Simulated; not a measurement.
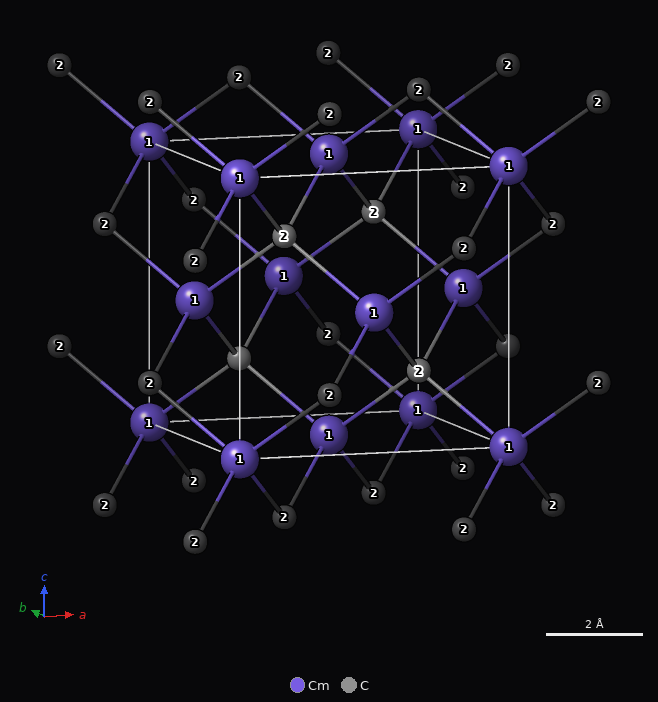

Figure 1. The structure (ball-and-stick view of the cell 4 times as large as that of the calculation, set on its symmetry axes, seen slightly off an axis; neighbours outside the cell are drawn fainter; atoms are numbered from 1 in the order of the input). Near neighbours in the crystal (not all of them lie inside the picture): Cm has 4 C at 2.57 Å; C has 4 Cm at 2.57 Å.

Single-point calculation of CmC

CmC (2 atoms in the cell), computed with DFT PBEsol+U, scalar-relativistic, plane waves, PAW, Ueff = 2 eV on Cm f, spin-polarised.

The structure was built on a prototype by a generator; it need not be a known phase. Figures and captions count atoms from 1; the log counts them from 0 in places.

**Input file**
```yaml
crystal:
  lattice:
    - [0.0, 2.9698503101, 2.9698503101]
    - [2.9698503101, 0.0, 2.9698503101]
    - [2.9698503101, 2.9698503101, 0.0]
  atoms:
    - { symbol: Cm, position: [0.0, 0.0, 0.0], spin: 6.0 }
    - { symbol: C, position: [0.25, 0.25, 0.25] }
basis:
  ecutwfc: 420
  ecutrho_ratio: 4
kpoints:
  mp_grid: { grid: [6, 6, 6] }
hamiltonian:
  xc: pbesol
  hubbard: { sites: [{ species: Cm, l: f, u_eff: 2.0 }] }
scf:
  occupations: { method: gaussian, width: 0.05 }
  lower_state_search: "off"
output:
  forces: true
  stress: true
  eigenvalues: true
  populations: true
  hubbard: { sites: [{ species: Cm, l: f }] }
magnetization:
  spin_polarized: true
checkpoint:
  read: start.run
  write: ck
  compress: false
  write_wavefunctions: false
  write_every: 100000
```

Machine: 4 threads of Arm Neoverse N1, 60 GiB of memory available, shared host.

Command:
```bash
dft run input.yaml --threads 4 --pin off --max-ram 9216MiB --backend cpu --events-out ev --progress --plain --runs-dir out
```

**Output**
```
Cm: projections on atomic orbitals take those of the free atom [Xe 4f14 5d10] 5f7 6s2 6p6 6d1 7s2, of charge +0.00 (hamiltonian.pseudopotentials.projection_atoms); the dataset's partial waves leave at most 1.5e-4 of an orbital's norm unspanned inside its sphere
C: projections on atomic orbitals take those of the free atom [He] 2s2 2p2, of charge +0.00 (hamiltonian.pseudopotentials.projection_atoms); the dataset's partial waves leave at most 3.7e-9 of an orbital's norm unspanned inside its sphere
Engine: dft, aarch64-unknown-linux-gnu
Pseudopotentials: kind: paw
Pseudopotential: Cm, paw, valence charge 18, recommended cutoff 420 eV (normal), Cm.paw
Pseudopotential: C, paw, valence charge 4, recommended cutoff 420 eV (normal), C.paw
Functional definition: PBEsol
  exchange = pbesol_x
  correlation = pbesol_c
Crystal: 2 atoms, lattice volume = 52.388 Å³
Basis set: ecut = 420 eV, 965 PW (Γ), exchange–correlation on 60×60×60 points (8 copies of the dense FFT grid, shifted against one another)
Bands: 18, of which v1, the nominal top of the filled ones, is band 11 counted from 1 (10 counted from 0)
Symmetry: 24 space group operations
Space group: F-43m (ITA 216), of the structure as read, at distance tolerance 3.7e-5 Å
Magnetic group: BNS 216.74 (UNI 1576), of the structure as read, at distance tolerance 3.7e-5 Å
k-points: 16 of 216 (time reversal used)
Non-local potential: Cm, projectors of the file, l = 0: 3, l = 1: 2, l = 2: 2, l = 3: 3
Non-local potential: C, projectors of the file, l = 0: 2, l = 1: 2, l = 2: 1
PAW form: soft (Blöchl's): semilocal exchange-correlation on the pseudo side does not see the compensation charge
PAW frozen core: Cm, regenerated for the run's functional, and the local potential with it (the file was generated under x = pbe(κ = 0.804, μ = 0.2195149727645171), c = pbe(β = 0.06672455060314922))
PAW frozen core: C, regenerated for the run's functional, and the local potential with it (the file was generated under x = pbe(κ = 0.804, μ = 0.2195149727645171), c = pbe(β = 0.06672455060314922))
PAW one-centre angular grid: Cm, 590 points (default); XC on 64 Gauss nodes
PAW one-centre angular grid: C, 110 points (default); XC on 64 Gauss nodes
Initial density: read from a saved state, or passed on in memory by an earlier SCF of this step, an earlier step, the calling program or the single point that the run made first
Stability of the state it starts from, as read at its close in the collinear treatment: not read negative (lowest Ritz value 0.70 of the free energy's curvature over one without interaction, by its minimisation under the symmetry group of the SCF that read it); its run was given moments
Starting moments: Σ|m| = 6 μB on 1 of 2 sites; this step starts from the density that it was given
Initial wavefunctions: pseudopotential atomic-orbital guess
Functional: x = pbesol(κ = 0.804, μ = 0.12345679012345678), c = pbesol(β = 0.046)
iter 1 solved again at ethr=9.20e-6 eV; its pass at ethr=3.10e-3 eV (dr2=2.02e-3 eV) is discarded
SCF iter   1: F=—  HF=-16238.473030 eV  |F-HF|=—  |Δ(HF+E_count)|=         —  Δρ=3.37e-3 (↑2.27e-3 ↓3.37e-3)  dr2=2.02e-3  dr2_m=3.73e-3  M=6.217 μB ∫|m|=7.623 μB  β_m=0.30  ethr=9.20e-6  ⟨swp⟩=2.4  Hψ=3593  notcnv=0
preconditioner: auto → Kerker (q_TF=auto, 2.361 Å⁻¹)  [metal: Δε(μ)=0.030 eV  Ē_g=11.166 eV  σ=0.050 eV  W_gap=0.32  n_scr=14 (ndim 8)  ℏωp=22.9 eV  f_vac=0.000  D(μ)=3.59/eV (n_scr^D=50)]
spin=Collinear: Kerker preconditioning applied to the charge; magnetization (m = ρ↑ − ρ↓) channel mixes plain (no charge-response kernel on spin).
SCF iter   2: F=—  HF=-16238.474767 eV  |F-HF|=—  |Δ(HF+E_count)|=   1.74e-3  Δρ=2.97e-3 (↑2.27e-3 ↓2.97e-3)  dr2=9.04e-4  dr2_m=3.27e-3  M=6.186 μB ∫|m|=7.642 μB  β_m=0.37  ethr=9.16e-6  ⟨swp⟩=1.5  Hψ=684  notcnv=0
SCF iter   3: F=—  HF=-16238.478760 eV  |F-HF|=—  |Δ(HF+E_count)|=   3.99e-3  Δρ=7.42e-4 (↑5.46e-4 ↓7.42e-4)  dr2=9.26e-5  dr2_m=1.92e-4  M=6.165 μB ∫|m|=7.681 μB  β_m=0.54  ethr=4.11e-6  ⟨swp⟩=2.1  Hψ=812  notcnv=0
SCF iter   4: F=—  HF=-16238.478952 eV  |F-HF|=—  |Δ(HF+E_count)|=   1.92e-4  Δρ=2.20e-4 (↑2.14e-4 ↓2.20e-4)  dr2=1.10e-5  dr2_m=2.08e-5  M=6.158 μB ∫|m|=7.695 μB  β_m=0.77  ethr=4.21e-7  ⟨swp⟩=2.1  Hψ=807  notcnv=0
SCF iter   5: F=—  HF=-16238.479004 eV  |F-HF|=—  |Δ(HF+E_count)|=   5.17e-5  Δρ=6.44e-5 (↑6.44e-5 ↓5.66e-5)  dr2=3.43e-6  dr2_m=1.04e-6  M=6.158 μB ∫|m|=7.700 μB  β_m=0.70  ethr=5.00e-8  ⟨swp⟩=2.3  Hψ=916  notcnv=0
SCF iter   6: F=—  HF=-16238.479005 eV  |F-HF|=—  |Δ(HF+E_count)|=   7.37e-7  Δρ=1.42e-5 (↑1.32e-5 ↓1.42e-5)  dr2=3.35e-7  dr2_m=3.77e-8  M=6.157 μB ∫|m|=7.701 μB  β_m=0.85  ethr=1.56e-8  ⟨swp⟩=2.4  Hψ=881  notcnv=0
SCF iter   7: F=-16238.479005 eV  HF=-16238.479005 eV  |F-HF|=1.34e-8  |Δ(HF+E_count)|=   3.79e-7  Δρ=7.84e-6 (↑7.84e-6 ↓7.80e-6)  dr2=6.17e-8  dr2_m=2.13e-8  M=6.157 μB ∫|m|=7.702 μB  ethr=4.55e-10  ⟨swp⟩=5.0  Hψ=2399  notcnv=0
SCF 1 converged in 7 iterations: F = -16238.479005 eV  dr2 = 6.17e-8
  greatest PAW one-centre occupation: 0.995 electrons in one spin orbital (limit 2), on the Cm atom at site 0 (counted from 0), in its partial waves of l = 0
```

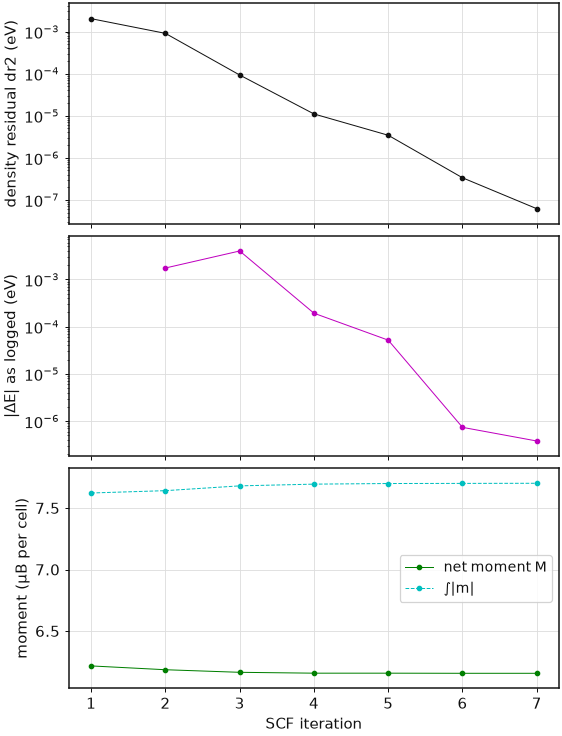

Figure 2. Convergence of the self-consistent field: density residual dr2, size of the energy change and magnetic moment against the SCF iteration. The residual falls at every step. The net moment stays at 6.2 μB per cell.

```
SCF converged after 7 iterations
Magnetization: 6.1566 μB (14.0783 up, 7.9217 down)
Absolute magnetization: 7.7016 μB (∫|ρ↑−ρ↓|, with the PAW one-centre terms)
Spin contamination: 0.7246 ħ² per cell (⟨S²⟩ above its minimum at these occupations)
Per-site moments (μB) at R_I (Å): [(6.482748813180417, 1.0609358982682735), (-0.6750840646478551, 1.0609358982682735)]
Free energy (F): -16238.479005 eV
Harris-Foulkes:  -16238.479005 eV  (|F-HF|=1.34e-8)
Internal energy: -16238.475702 eV  (E = F + TS)
E sigma→0 (E₀):  -16238.477353 eV
Entropy (-TS):   -0.003304 eV (-1.652 meV/atom)
Fermi energy:    8.207968 eV
--- Per-component energies (eV) ---
  E_band       = -78.531958
  E_kinetic    = 433.200968
  E_local      = -2283.221064  (includes V_loc(G=0)·N_el)
  E_nonlocal   = 810.211067
  E_hartree    = 848.689624
  E_xc         = -218.193926
  E_vxc        = -245.364141  (∫ρ·V_xc dr)
  E_hubbard    = 0.190204  (on-site DFT+U / exact-exchange correction)
  E_vhub       = -6.701347  (the Hubbard potential's part of the band-sum identity)
  E_paw        = -13800.079801  (= ΣΔE_a)
  E_vpaw       = -484.026094  (= ΣTr[D̂ρ^β])
  E_aug_tail   = 0.000006  (compensation charges beyond the density's cutoff)
  E_ewald      = -2029.545519
  E_core_change = 0.272739  (= ΣΔE_core)
  E_smearing   = -0.003304  (= −TS)
  E_closure    = 0.000000  (closes the sum)
  Σ components = -16238.479005   (vs F -16238.479005, Δ=0.00e0)
--- Forces (eV/Å), atoms counted from 1 ---
  atom   1  Cm     0.00000000    -0.00000000    -0.00000000
  atom   2  C     -0.00000000     0.00000000     0.00000000
  max |Σ_I F_I| component: 3.61e-16 eV/Å
--- Stress (GPa, compression-positive) ---
      -13.943301       0.000000      -0.000000
       -0.000000     -13.943301      -0.000000
       -0.000000       0.000000     -13.943301
  P = ⅓ Tr σ = -13.9433 GPa (-139.433 kbar)
--- Band table (eV; the first three rows and the last of 32) ---
  k-point 0 ↑: bands = ["-42.8775", "-12.6139", "-12.6139", "-12.6139", "-0.2977", "4.8831", "4.8831", "4.8831", "4.9144", "5.1241", "5.1241", "5.1241", "7.5614", "7.5614", "7.5614", "10.2388", "12.2395", "12.2395"]
  k-point 1 ↑: bands = ["-42.8763", "-12.6856", "-12.6236", "-12.6236", "-0.0390", "4.8837", "4.9039", "4.9039", "4.9774", "5.0813", "5.0813", "5.1254", "7.0305", "7.7387", "7.7387", "11.3126", "12.0149", "12.0149"]
  k-point 2 ↑: bands = ["-42.8739", "-12.8240", "-12.6431", "-12.6431", "0.4560", "4.9124", "4.9151", "4.9151", "5.0510", "5.0510", "5.0738", "5.1280", "6.7341", "7.9661", "7.9661", "12.1784", "12.1784", "12.5112"]
  k-point 15 ↓: bands = ["-39.1912", "-10.3272", "-10.1492", "-10.0980", "0.3736", "6.3451", "7.5759", "8.2665", "10.3537", "10.6553", "10.6787", "10.7653", "10.8593", "11.0117", "11.1235", "11.1774", "12.6187", "14.4476"]
Occupation matrices written to [file]
--- Löwdin populations: 2 sites ---
  site symbol       q [e]    m [muB]
     0     Cm     17.4417     7.0139
     1      C      4.5269    -0.8589
  spilling = 0.001426 (of n_electrons = 22.000000)
--- Occupation matrices: 1 shell (run DFT+U table (all-electron-ortho-atomic); ε = 1.28e-3) ---
  Cm0 f_5F: site group Td (-43m)
  Cm0 f_5F up     Tr n = 6.9441  λ = 0.985 0.991 0.991 0.991 0.995 0.995 0.995  [xyz 1.00 (A1 1.00) A1(1.00) | 3× z(x2-y2) 0.33 (T1 1.00) T1(1.00) | 3× z3 0.33 (T2 1.00) T2(1.00)]
  Cm0 f_5F dn     Tr n = 0.1377  λ = 0.015 0.015 0.015 0.018 0.025 0.025 0.025  [3× z3 0.33 (T2 1.00) T2(1.00) | xyz 1.00 (A1 1.00) A1(1.00) | 3× z(x2-y2) 0.33 (T1 1.00) T1(1.00)]
  Tr n, λ and their labels are of the run-group-symmetrised matrices; stabiliser: 24 of 48 elements of G0×{1,Θ} (closed), max defect 3.7e-15 at τ = 2.7e-4
```

**File populations.tsv**
```
# site	symbol	l	j	q_up	q_dn
# orbitals = lowdin
# n_electrons = 22.000000
# spilling = 0.001426
# projection_atom_Cm: [Xe 4f14 5d10] 5f7 6s2 6p6 6d1 7s2
# projection_atom_C: [He] 2s2 2p2
0	Cm	0_6S	-	0.983109	0.985878
0	Cm	0_7S	-	0.297723	0.234504
0	Cm	1_6P	-	2.968560	2.975463
0	Cm	2_6D	-	1.031361	0.875883
0	Cm	3_5F	-	6.947084	0.142162
1	C	0_2S	-	0.699143	0.733887
1	C	1_2P	-	1.134851	1.959017
```

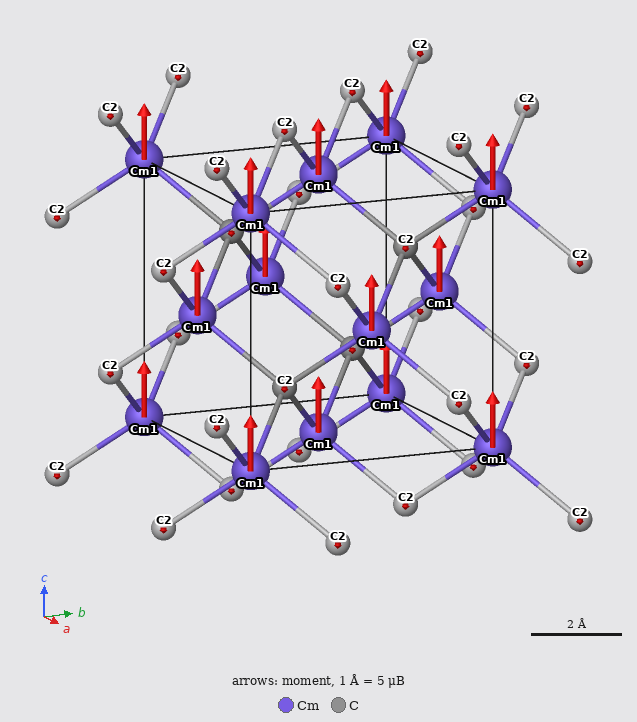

Figure 3. Magnetic moments of the sites as red arrows (ball-and-stick view of the cell 4 times as large as that of the calculation, set on its symmetry axes, seen slightly off an axis; neighbours outside the cell are drawn fainter; atoms are numbered from 1 in the order of the input); small moments hardly show. The run is collinear, so the axis drawn is arbitrary. Site moments: Cm1 (6.48 μB); C2 (−0.68 μB). They are counted near the atoms and needn't add up to the moment of the cell.

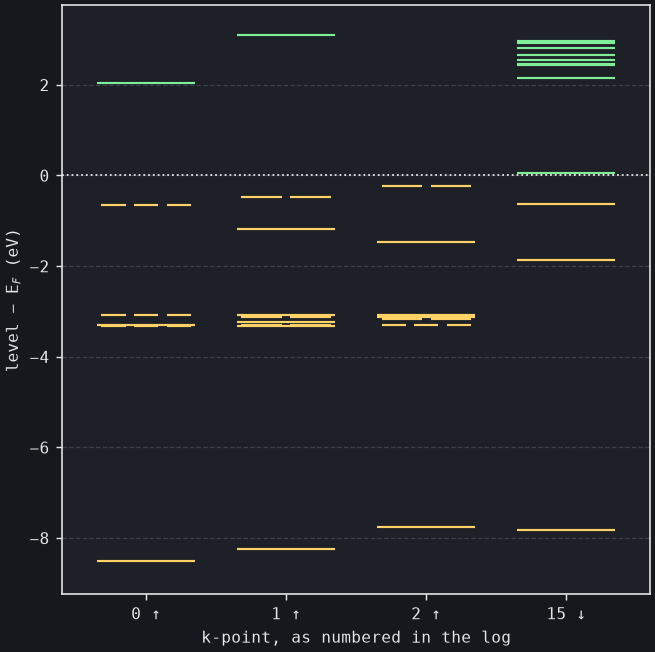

Figure 4. Kohn–Sham levels near the Fermi level (dotted) at the few k-points that the log prints; levels within 0.02 eV of each other stand side by side. The system is metallic on the full mesh.

**Key numbers**

| quantity | value |
| --- | --- |
| outcome | converged |
| space group (tolerance 0.01 Å) | F-43m (216) |
| electrons treated | 22 |
| free energy | −16238.4790 eV |
| Fermi energy | 8.208 eV |
| gap on the k-point mesh | none (metallic) |
| net moment of the cell | 6.16 μB |
| integrated absolute moment | 7.70 μB |
| pressure | −13.94 GPa |
| largest force (length of the vector) | under 0.001 eV/Å |
| wall time | 3 s (CPU time 8.2 s) |
| peak memory | 0.37 GiB |

The electronic state found may not be the lowest one. DFT+U on an f shell has many self-consistent states, and spin–orbit coupling is left out here. The cell is under a tension of 13.9 GPa at this level, so it is not at its equilibrium volume.
